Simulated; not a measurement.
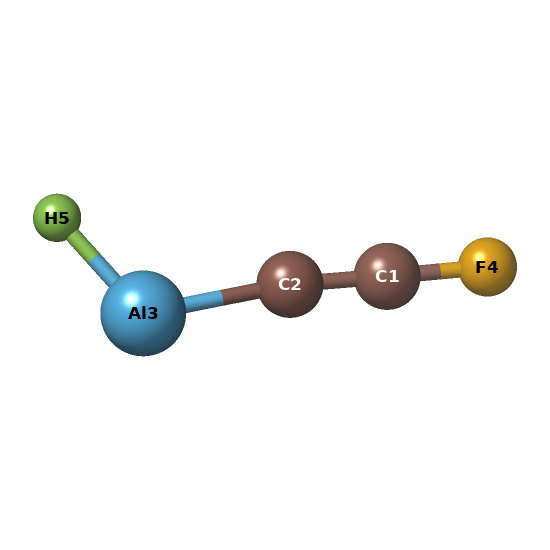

Atoms carry their numbers in the input. The species is neutral and a spin doublet. The geometry was computed by an optimisation with PBE-D4/def2-SVP. No frequency run is at hand to confirm it as a minimum.

Q: How are the neighbours of atom 2 arranged?

A: C2 has 2 neighbours (C1 at 1.24, Al3 at 1.91 Å); the arrangement is linear.

Q: How are the neighbours of atom 1 arranged?

A: C1 has 2 neighbours (C2 at 1.24, F4 at 1.28 Å); the arrangement is linear.

Q: Describe the coordination of atom 3.

A: Al3 has 2 neighbours (C2 at 1.91, H5 at 1.61 Å); the arrangement is bent.

The run behind this (5 atoms in its input) took 16 s on 2 threads of Arm Neoverse V1. The host was shared with other jobs. The program was a development build.
